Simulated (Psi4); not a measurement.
# C3H4 (propyne): PBE/6-31G(d) (spherical functions, sweep point 5)

Aim: the vertical singlet–triplet gap of C3H4 (propyne) at PBE/6-31G* (spherical functions, sweep point 5), from 2 runs. 

Program for the calculation: Psi4 1.11.

4 further runs of the same task are left out: 4 set aside as unsound or not needed.

## 1. The system as given

C3H4 has 7 atoms, charge 0, and is taken as a singlet. As SMILES, `C#CC`. The coordinates come from a PBE0-D4/def2-TZVP relaxation.

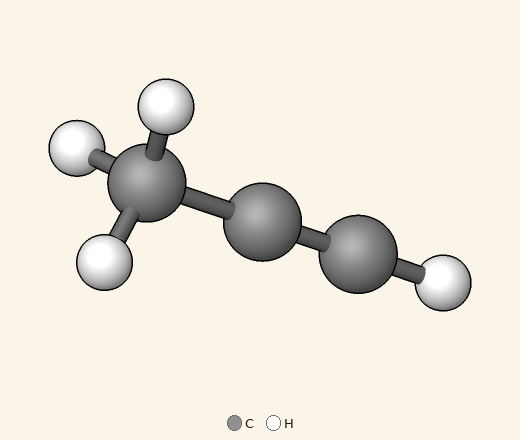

Viewed from a chosen angle; carbon grey, hydrogen white.

## 2. A single-point energy at PBE/6-31G(d) (spherical functions, sweep point 5)

Input file c3h4.in:

```
memory 1600 mb

molecule molecule1 {
  C     -2.54582014    -1.26530392    -1.49658750
  C     -0.74895515    -0.37225715    -0.44051406
  C      1.42131971     0.70636073     0.83559910
  H     -4.13899154    -2.05691019    -2.43343813
  H      2.38337928     2.07280279    -0.37671690
  H      0.84975315     1.67773665     2.56537880
  H      2.77935249    -0.76242890     1.34627869
  units au
  symmetry c1
}

set globals {
  basis 6-31G*
  reference rks
  puream true
  scf_type pk
  dft_radial_points 75
  dft_spherical_points 302
}

E, wfn = energy("pbe", return_wfn=True)
```

On the command line:

```bash
psi4 c3h4.in c3h4.out -n 1
```

c3h4.out:

```text
[...]
  Running in c1 symmetry.
[...]
  Nuclear repulsion =   58.945343807436508
[...]
  Multiplicity = 1
[...]
  Nalpha       = 11
  Nbeta        = 11
[...]
    Number of basis functions: 50
[...]
   @RKS iter   1:  -116.17614690823014   -2.00055e-01   1.44142e-02 ADIIS/DIIS
[...]
   @RKS iter   9:  -116.48130043575385   -3.07952e-09   9.76602e-08 DIIS
[...]
    Orbital Energies [Eh]
    ---------------------
    Doubly Occupied:
       1A     -9.904319     2A     -9.884902     3A     -9.870354
       4A     -0.701239     5A     -0.623427     6A     -0.467336
       7A     -0.397904     8A     -0.382287     9A     -0.382286
      10A     -0.222791    11A     -0.222790
[...]
  @RKS Final Energy:  -116.48130043575385
   => Energetics <=
    Nuclear Repulsion Energy =             58.9453438074365081
    One-Electron Energy =                -272.1678171038821006
    Two-Electron Energy =                 114.2976524847953357
    DFT Exchange-Correlation Energy =     -17.5564796241035879
    Empirical Dispersion Energy =           0.0000000000000000
    VV10 Nonlocal Energy =                  0.0000000000000000
    Total Energy =                       -116.4813004357538517
[...]
 Multipole Moments:
 ------------------------------------------------------------------------------------
     Multipole            Electronic (a.u.)      Nuclear  (a.u.)        Total (a.u.)
 ------------------------------------------------------------------------------------
 L = 1.  Multiply by 2.5417464519 to convert [e a0] to [Debye]
 Dipole X            :         -1.7227885            1.9502263            0.2274378
 Dipole Y            :         -0.8562753            0.9693508            0.1130756
 Dipole Z            :         -1.0129413            1.1466301            0.1336888
 Magnitude           :                                                    0.2870309
[...]
```

Run time: 6.3 s. Hardware: 1 thread of Intel Xeon at 2.70GHz, shared host; peak memory 0.42 GiB.

## 3. The triplet at the same level

Input file input.dat:

```
memory 1.6 GB

molecule {
  0 3
  C     -2.54582014    -1.26530392    -1.49658750
  C     -0.74895515    -0.37225715    -0.44051406
  C      1.42131971     0.70636073     0.83559910
  H     -4.13899154    -2.05691019    -2.43343813
  H      2.38337928     2.07280279    -0.37671690
  H      0.84975315     1.67773665     2.56537880
  H      2.77935249    -0.76242890     1.34627869
  units bohr
  symmetry c1
}

set basis 6-31G*
set reference uks
set puream true
set scf_type pk
set dft_radial_points 75
set dft_spherical_points 302
set maxiter 100

energy_value, wavefunction = energy("pbe", return_wfn=True)
```

On the command line:

```bash
psi4 -n 1 input.dat output.dat
```

output.dat:

```text
[...]
  Running in c1 symmetry.
[...]
  Nuclear repulsion =   58.945343807436508
[...]
  Multiplicity = 3
[...]
  Nalpha       = 12
  Nbeta        = 10
[...]
    Number of basis functions: 50
[...]
   @UKS iter   1:  -115.96613104054993    9.96087e-03   1.38741e-02 DIIS/ADIIS
[...]
   @UKS iter  10:  -116.26646342918785   -6.38822e-09   5.89876e-07 DIIS
[...]
   @S^2 Observed:                2.005235943E+00
[...]
    Orbital Energies [Eh]
    ---------------------
    Alpha Occupied:
       1A     -9.902983     2A     -9.896902     3A     -9.893025
       4A     -0.727011     5A     -0.648666     6A     -0.479362
       7A     -0.404413     8A     -0.388499     9A     -0.381351
      10A     -0.283231    11A     -0.250473    12A     -0.017449
    Alpha Virtual:
      13A      0.015553    14A      0.085243    15A      0.102801
      16A      0.149369    17A      0.154904    18A      0.200150
      19A      0.361615    20A      0.413490    21A      0.456884
      22A      0.478399    23A      0.569415    24A      0.584242
      25A      0.655168    26A      0.673653    27A      0.728607
[...]
  @UKS Final Energy:  -116.26646342918785
   => Energetics <=
    Nuclear Repulsion Energy =             58.9453438074365081
    One-Electron Energy =                -271.7361651578805777
    Two-Electron Energy =                 114.1236329273194769
    DFT Exchange-Correlation Energy =     -17.5992750060632481
    Empirical Dispersion Energy =           0.0000000000000000
    VV10 Nonlocal Energy =                  0.0000000000000000
    Total Energy =                       -116.2664634291878514
[...]
 Multipole Moments:
 ------------------------------------------------------------------------------------
     Multipole            Electronic (a.u.)      Nuclear  (a.u.)        Total (a.u.)
 ------------------------------------------------------------------------------------
 L = 1.  Multiply by 2.5417464519 to convert [e a0] to [Debye]
 Dipole X            :         -1.8293231            1.9502263            0.1209033
 Dipole Y            :         -0.9139073            0.9693508            0.0554436
 Dipole Z            :         -1.1186180            1.1466301            0.0280121
 Magnitude           :                                                    0.1359274
[...]
```

It took 7.8 s on 1 thread of Intel Xeon at 2.70GHz, shared host; peak memory 0.42 GiB.

## 4. What came out

At PBE/6-31G* (spherical functions, sweep point 5):

| quantity | value |
| --- | --- |
| singlet: total energy | -116.48130 Eh |
| singlet: dipole moment | 0.73 D |
| singlet: HOMO energy | -6.06 eV |
| singlet: LUMO energy | 0.89 eV |
| singlet: HOMO–LUMO gap | 6.95 eV |
| triplet: total energy | -116.26646 Eh |
| triplet: dipole moment | 0.35 D |
| triplet: HOMO energy (highest over α and β) | -0.47 eV |
| triplet: ⟨S²⟩ | 2.005 |
| vertical energy of the triplet above the singlet | 5.846 eV |

At this shape the triplet lies 5.85 eV (564 kJ/mol) above the singlet.
